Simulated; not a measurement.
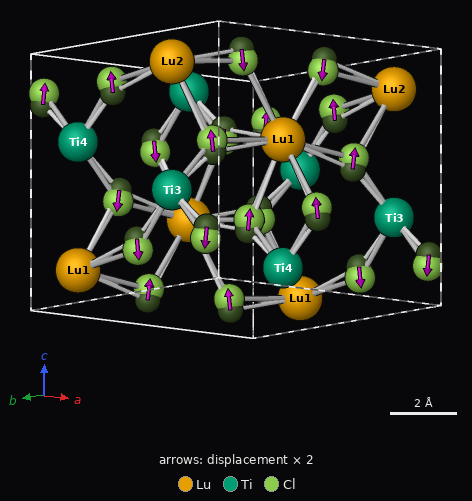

This is a relaxation of a crystal of LuTiCl4 (a generated structure, set up in I4_1/amd). The starting structure is drawn faded, the final one solid; purple arrows show the displacements, 2 times their true length.

A ball-and-stick model of the conventional cell (2 times the calculation's cell), seen from a free direction. Lengths and directions refer to the drawn axes.

The start is a swapped structure.

Method: DFT, PAW plane waves, r2SCAN.

The input:
```yaml
crystal:
  lattice:
    - [-4.47101086, 4.47101086, 3.98837446]
    - [4.47101086, -4.47101086, 3.98837446]
    - [4.47101086, 4.47101086, -3.98837446]
  atoms:
    - { symbol: Lu, position: [0.875, 0.125, 0.75] }
    - { symbol: Lu, position: [0.125, 0.875, 0.25] }
    - { symbol: Ti, position: [0.625, 0.375, 0.25] }
    - { symbol: Ti, position: [0.375, 0.625, 0.75] }
    - { symbol: Cl, position: [0.6427, 0.2066, 0.4361] }
    - { symbol: Cl, position: [0.2066, 0.2705, 0.5639] }
    - { symbol: Cl, position: [0.2705, 0.2066, 0.0639] }
    - { symbol: Cl, position: [0.2066, 0.6427, 0.9361] }
    - { symbol: Cl, position: [0.3573, 0.7934, 0.5639] }
    - { symbol: Cl, position: [0.7934, 0.3573, 0.0639] }
    - { symbol: Cl, position: [0.7295, 0.7934, 0.9361] }
    - { symbol: Cl, position: [0.7934, 0.7295, 0.4361] }
  symmetry: { tolerance: 0.0003 }
kpoints:
  mp_grid: { grid: [5, 5, 5], shift: [0, 0, 0] }
magnetization:
  spin_polarized: false
scf:
  occupations: { method: gaussian, width: 0.1477 }
  lower_state_search: "off"
hamiltonian:
  pseudopotentials: { kind: paw }
  xc: r2scan
basis:
  ecutwfc: 500
  fft_grid_basis: typed
relax:
  max_steps: 80
  f_tol: 0.03
output:
  forces: true
  stress: true
  eigenvalues: true
  bader: true
  populations: true
  elf: true
  write_potential: true
  volumetric_format: npy
  dos:
    e_range: [-12, 8]
    de: 0.05
    projected: { site_lists: { Cl: [Cl], Lu: [Lu], Ti: [Ti] } }
  write_density: true
checkpoint:
  read: saved_state
```

Launched with:
```bash
dft run input.yaml --threads 2 --pin off --max-ram 3584MiB --backend cpu --events-out ev --progress --plain --runs-dir out
```

Q: Which element moves most?

A: Chlorine: up to 0.35 Å, against 0.00 Å for lutetium.

Q: Describe the change and its energy.

A: Over 6 accepted moves (7 points after the start) the energy falls by 271 meV per atom. The largest force component goes from 2.6 to 0.0051 eV/Å. The line search rejected the trial step at point 5 of the run, counted from 0. The largest moves, 0.35 Å, are those of 8 atoms (Cl5, Cl6, Cl7, Cl8 and others). Cl10 goes roughly along +c. Lu and Ti stay in place. The cell doesn't change. Some distances before and after: Lu1–Cl11 3.125 → 2.807 Å, Ti3–Cl10 2.139 → 2.336 Å, Lu1–Cl10 2.881 → 2.875 Å. Bond angles that change, for instance: Cl6–Ti4–Cl8 102.2° → 87.3°, Lu2–Cl9–Ti4 154.1° → 139.7°, Lu1–Cl9–Lu2 109.1° → 119.0°. The space group stays I4_1/amd (No. 141).

Timing: the run behind this (12 atoms in its input) took 4.5 min of wall time on 2 threads of Intel Xeon 6975P-C (Granite Rapids), with a peak memory of 2 GiB. The host was shared, so the time is rough. The program was a development build.
